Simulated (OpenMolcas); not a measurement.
## Multiconfigurational calculation, with input and output: Ce³⁺ complex

- system: Ce³⁺ with 6 ligands (Br; octahedron, 2.92 Å), neutralised by 6 outer point charges of +0.5 e, whose field is part of the energies.
- method: state-averaged CASSCF, active space 1 electron in the shell 4f, basis ANO-RCC-VDZP on the metal and ANO-RCC-VDZP on the ligands, DKH2 scalar Hamiltonian, spin-orbit coupling by RASSI with atomic mean-field integrals (OpenMolcas)

Input file:
```
&GATEWAY
Coord
7

Ce 0.0 0.0 0.0
Br 2.920000 0.000000 0.000000
Br 0.000000 2.920000 0.000000
Br -2.920000 0.000000 0.000000
Br 0.000000 -2.920000 0.000000
Br 0.000000 0.000000 2.920000
Br 0.000000 0.000000 -2.920000
Basis=Ce.ANO-RCC-VDZP,Br.ANO-RCC-VDZP
Group=XYZ
NoMove
AngMom=0.0 0.0 0.0
AMFI
RICD
XField
3 Angstrom 0
5.520000 0.000000 0.000000 0.500000
0.000000 5.520000 0.000000 0.500000
0.000000 0.000000 5.520000 0.500000
&SEWARD
&RASSCF
FileOrb=start.orb
Symmetry=2
Spin=2
nActEl=1 0 0
Inactive=69 66
Ras2=0 7
CIRoot=7 7 1
SDav=7
CIMx=300
Iter=150 100
PrWF=0.3
OrbListing=Nothing
MaxOrb=0
LevShft=1.0
>>> COPY $Project.JobIph JOB001
&RASSI
NrOfJobIphs=1 7
1 2 3 4 5 6 7
IphNames
JOB001
EJob
SpinOrbit
DIPRint=1.0
SOCoupling=1000.0
Subsets=2
Property=9
'ANGMOM' 1 'ANGMOM' 2 'ANGMOM' 3 'MLTPL  1' 1 'MLTPL  1' 2 'MLTPL  1' 3
'AMFI' 1 'AMFI' 2 'AMFI' 3
SOProperty=3
'ANGMOM' 1 'ANGMOM' 2 'ANGMOM' 3
```

The file start.orb holds starting orbitals from an earlier step. A driver script formed the levels outside the program, from RASSI's spin-orbit matrix and the active-space energies, averaged over the components of each term or state.

Hardware: 1 thread of Intel Xeon (Sapphire Rapids), 16 GiB of memory available, shared host.

Run as:
```bash
OMP_NUM_THREADS=1 MOLCAS_MEM=2457 MOLCAS_PROJECT=a pymolcas a.inp > a.log  # once for each step of the input, in one work folder
```

The program's output (extracts):
```
--- SEWARD ---
Basis set label: CE.ANO-RCC...7S6P4D2F1G.

      Electronic valence basis set:
      ------------------
      Associated Effective Charge  58.000000 au
      Associated Actual Charge     58.000000 au
      Nuclear Model: Point charge

      Shell  nPrim  nBasis  Cartesian Spherical Contaminant
         s      25       7        X
         p      22       6        X
         d      15       4                 X
         f      11       2                 X
         g       4       1                 X
                  Relativistic Douglas-Kroll-Hess integrals:
                    - DKH order of Hamiltonian: 2
                    - DKH order of Properties : 0
                  Atomic mean-field integrals
--- RASSCF ---
Wave function specifications:
      -----------------------------

      Number of closed shell electrons         270
      Number of electrons in active shells       1
      Max number of holes in RAS1 space          0
      Max nr of electrons in RAS3 space          0
      Number of inactive orbitals              135
      Number of active orbitals                  7
      Number of secondary orbitals              88
      Spin quantum number                      0.5
      State symmetry                             2
Orbital specifications:
      -----------------------

      Symmetry species                           1   2
                                                ag  au
      Frozen orbitals                            0   0
      Inactive orbitals                         69  66
      Active orbitals                            0   7
      RAS1 orbitals                              0   0
      RAS2 orbitals                              0   7
      RAS3 orbitals                              0   0
      Secondary orbitals                        48  40
      Deleted orbitals                           0   0
      Number of basis functions                117 113
      Number of CSFs                             7
      Number of root(s) required                 7
      Iter CI   SX   CI       RASSCF       Energy    max ROT     max BLB   max BLB  Level Ln srch  Step   QN
          iter iter root      energy       change     param      element    value   shift minimum  type update
 Nr of preliminary CI iterations:   1
      Total energies have been shifted. Add               -24000.00 au
        1   1   16    0  -480.23362253    0.00E+00  -6.48E-02   64  72 1  1.89E-01*  0.76   0.00    SX    NO
        2   1   14    0  -480.52210562   -2.88E-01* -3.85E-02   64  72 1  1.18E-01*  0.88   0.00    SX    NO
        3   1   14    0  -480.58368077   -6.16E-02*  2.30E-02   64  72 1  7.22E-02*  0.92   0.00    SX    NO
        4   1   13    0  -480.60244920   -1.88E-02* -1.41E-02   64  72 1  4.50E-02*  0.94   0.00    SX    NO
        5   1   13    0  -480.60939099   -6.94E-03*  1.91E-02   64  72 1  2.85E-02*  0.95   2.50    LS   YES
        6   1   13    0  -480.61372358   -4.33E-03* -5.43E-03   19  81 2 -8.33E-03*  0.96   1.22    QN   YES
        7   1   12    0  -480.61441394   -6.90E-04* -3.33E-03   19  81 2 -5.45E-03*  0.96   1.63    LS   YES
        8   1   12    0  -480.61453394   -1.20E-04*  1.34E-03   19  81 2 -3.70E-03*  0.96   1.02    QN   YES
        9   1   11    0  -480.61466407   -1.30E-04*  8.22E-04   19  81 2 -1.81E-03*  0.96   1.62    LS   YES
       10   1   11    0  -480.61468605   -2.20E-05*  4.11E-04   19  84 2 -9.07E-04*  0.96   1.01    QN   YES
       11   1   10    0  -480.61470039   -1.43E-05*  5.17E-04   22  84 1 -6.16E-04*  0.96   2.27    LS   YES
       12   1   10    0  -480.61470668   -6.30E-06* -1.74E-04   64  72 1 -5.44E-04*  0.96   0.98    QN   YES
       13   1    9    0  -480.61470868   -1.99E-06*  1.83E-04   64  72 1 -3.36E-04*  0.96   2.06    LS   YES
       14   1    9    0  -480.61470938   -7.04E-07*  7.80E-05    9  90 1 -1.24E-04*  0.96   1.00    QN   YES
       15   1    7    0  -480.61470962   -2.44E-07* -5.34E-05   64  72 1 -6.93E-05   0.96   1.69    LS   YES
       16   1    7    0  -480.61470969   -6.15E-08* -2.05E-05   10  85 1  6.45E-05   0.96   1.23    QN   YES
       17   1    7    0  -480.61470972   -3.18E-08* -2.04E-05   64  72 1 -2.39E-05   0.96   1.63    QN   YES
       18   1    6    0  -480.61470973   -1.36E-08*  8.51E-06   12  87 1 -1.02E-05   0.96   1.20    QN   YES
       19   1    6    0  -480.61470973   -2.24E-09  -3.53E-06   10  85 1 -7.21E-06   0.96   1.48    QN   YES
      Convergence after 19 iterations
       20   1    6    0  -480.61470973   -6.44E-10  -3.53E-06   22  90 1  3.30E-06   0.96   1.48    QN   YES
      Natural orbitals and occupation numbers for root  1
      sym 2:   0.000000   1.000000   0.000000   0.000000   0.000000   0.000000   0.000000
      Natural orbitals and occupation numbers for root  2
      sym 2:   1.000000   0.000000  -0.000000   0.000000   0.000000   0.000000   0.000000
      Natural orbitals and occupation numbers for root  3
      sym 2:  -0.000000  -0.000000  -0.000000  -0.000000   1.000000   0.000000  -0.000000
::    RASSCF root number  1 Total energy: -24480.61627995
::    RASSCF root number  2 Total energy: -24480.61541375
::    RASSCF root number  3 Total energy: -24480.61541375
::    RASSCF root number  4 Total energy: -24480.61541375
::    RASSCF root number  5 Total energy: -24480.61348232
::    RASSCF root number  6 Total energy: -24480.61348232
::    RASSCF root number  7 Total energy: -24480.61348232
--- RASSI ---
SPIN-FREE ENERGIES:
  (Shifted by EMIN (a.u.) =     -24480.6162799478)

 SF State       Relative EMIN(au)   Rel lowest level(eV)    D:o, cm**(-1)

     1             0.0000000000        0.0000000000              0.0000
     2             0.0008661998        0.0235704968            190.1089
     3             0.0008661998        0.0235704968            190.1089
     4             0.0008661998        0.0235704968            190.1089
     5             0.0027976315        0.0761274318            614.0091
     6             0.0027976315        0.0761274318            614.0091
     7             0.0027976315        0.0761274318            614.0091
     Dipole printing threshold changed to   1.00000000E+00
Eigenvalues of complex Hamiltonian:
   -----------------------------------
  (Shifted by EMIN (a.u.) =     -24480.6162799478)

 SO State       Relative EMIN(au)   Rel lowest level(eV)    D:o, cm**(-1)

     1            -0.0056835536        0.0000000000              0.0000
     2            -0.0056835536        0.0000000000              0.0000
     3            -0.0041209253        0.0425212809            342.9573
     4            -0.0041209253        0.0425212809            342.9573
     5            -0.0041209254        0.0425212797            342.9573
     6            -0.0041209254        0.0425212797            342.9573
     7             0.0050195658        0.2912467170           2349.0632
     8             0.0050195658        0.2912467170           2349.0632
     9             0.0062694613        0.3252581045           2623.3835
    10             0.0062694613        0.3252581045           2623.3835
    11             0.0062694612        0.3252581034           2623.3835
    12             0.0062694612        0.3252581034           2623.3835
    13             0.0073584099        0.3548899052           2862.3801
    14             0.0073584099        0.3548899052           2862.3801
Weights of the five most important spin-orbit-free states for each spin-orbit state.

 SO State  Total energy (au)           Spin-free states, spin, and weights
 -------------------------------------------------------------------------------------------------------
    1        -0.005684       1 0.5  0.4690    3 0.5  0.1770    2 0.5  0.1770    4 0.5  0.1770    5 0.5  0.0000
    2        -0.005684       1 0.5  0.4690    3 0.5  0.1770    2 0.5  0.1770    4 0.5  0.1770    5 0.5  0.0000
    3        -0.004121       6 0.5  0.3193    3 0.5  0.2900    7 0.5  0.2194    2 0.5  0.1159    4 0.5  0.0404
    4        -0.004121       6 0.5  0.3193    3 0.5  0.2901    7 0.5  0.2195    2 0.5  0.1160    4 0.5  0.0403
    5        -0.004121       5 0.5  0.3542    4 0.5  0.2572    2 0.5  0.1817    7 0.5  0.1497    6 0.5  0.0498
    6        -0.004121       5 0.5  0.3542    4 0.5  0.2573    2 0.5  0.1816    7 0.5  0.1496    6 0.5  0.0498
    7         0.005020       1 0.5  0.5310    4 0.5  0.1563    2 0.5  0.1563    3 0.5  0.1563    7 0.5  0.0000
    8         0.005020       1 0.5  0.5310    4 0.5  0.1563    2 0.5  0.1563    3 0.5  0.1563    7 0.5  0.0000
    9         0.006269       4 0.5  0.3217    5 0.5  0.2846    2 0.5  0.2213    7 0.5  0.1239    6 0.5  0.0379
   10         0.006269       4 0.5  0.3217    5 0.5  0.2846    2 0.5  0.2213    7 0.5  0.1239    6 0.5  0.0379
   11         0.006269       3 0.5  0.3584    6 0.5  0.2597    7 0.5  0.1737    2 0.5  0.1478    4 0.5  0.0474
   12         0.006269       3 0.5  0.3584    6 0.5  0.2597    7 0.5  0.1737    2 0.5  0.1478    4 0.5  0.0474
```

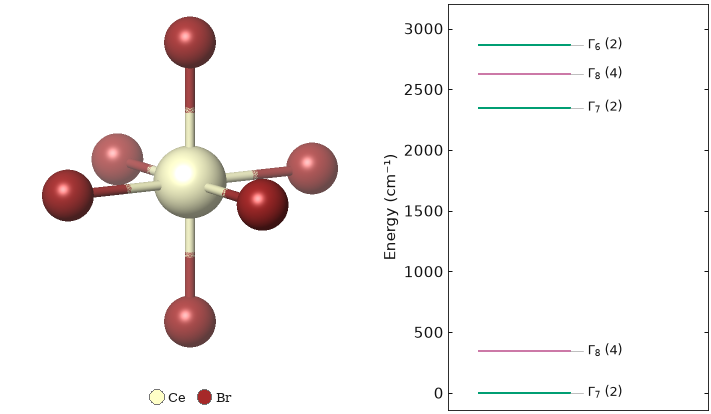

**Figure 1.** Ce³⁺ (4f) with 6 ligands, Br⁻, at 2.92 Å (arrangement: octahedron, Oh), neutralised by outer point charges of +0.5 e, and its levels. Labels give the representation in O, Td, D4 or D3 as the site allows (double group for half-integer spin) where it could be assigned and, in brackets, the degeneracy; spin-free states, where drawn, share the zero of the spin-orbit levels. The ground level is Γ₇, a Kramers doublet, 100 % from states of spin multiplicity 2, effective J = 2.50, with |mJ| = 3/2 the largest share (83 %). Its principal g values are 1.36, 1.36 and 1.36, isotropic. The next level lies at 343 cm⁻¹ (Γ₈). The lowest J multiplet spreads over 343 cm⁻¹. The active orbitals hold 99 to 100 % metal character (Löwdin), and the Mulliken charge of the metal is +1.87.

Summary:

```tsv
quantity	value
outcome	converged
energy of the lowest spin-free term	−24480.61628 hartree
energy of the lowest spin-orbit level	−24480.62196 hartree
largest spread among components of a term	0.0 cm⁻¹
wall time	48 s
```

Remarks:

Limits: covalent bonds, ligand orbitals missing from the active space; distances are set from ionic radii, not optimised.
